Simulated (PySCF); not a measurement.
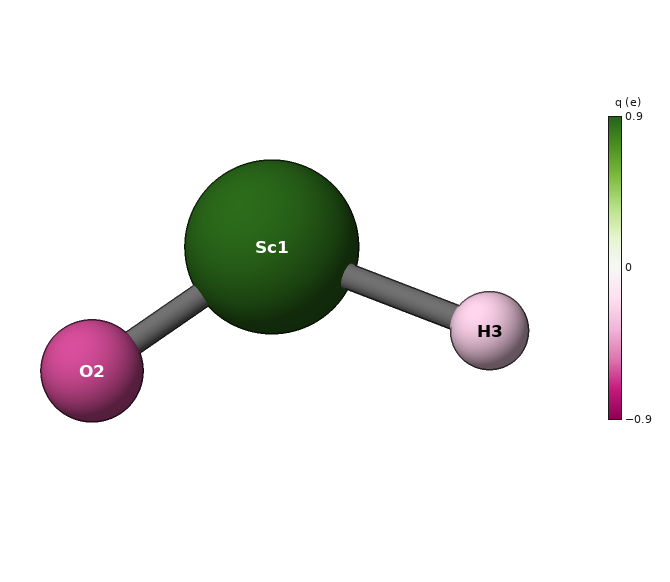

Atoms are coloured by their Mulliken charges. Charge 0, singlet. Computed geometry: PBE0/def2-TZVP optimisation. Method: RKS-based PBE0, Sc def2-TZVP, O def2-TZVP, H def2-TZVP; non-relativistic; density fitting (PySCF 2.14.0).

Give the Mulliken charges atom by atom.

| atom | value (e) |
| --- | --- |
| Sc1 | 0.88 |
| O2 | −0.62 |
| H3 | −0.26 |

Mulliken values depend strongly on the basis set and can even reverse the polarity of a bond. The search tried a few shapes and spins; others may lie lower.

Time and hardware: the PySCF run behind this (3 atoms in its input) needed 9.3 s on 4 threads (processor not recorded).
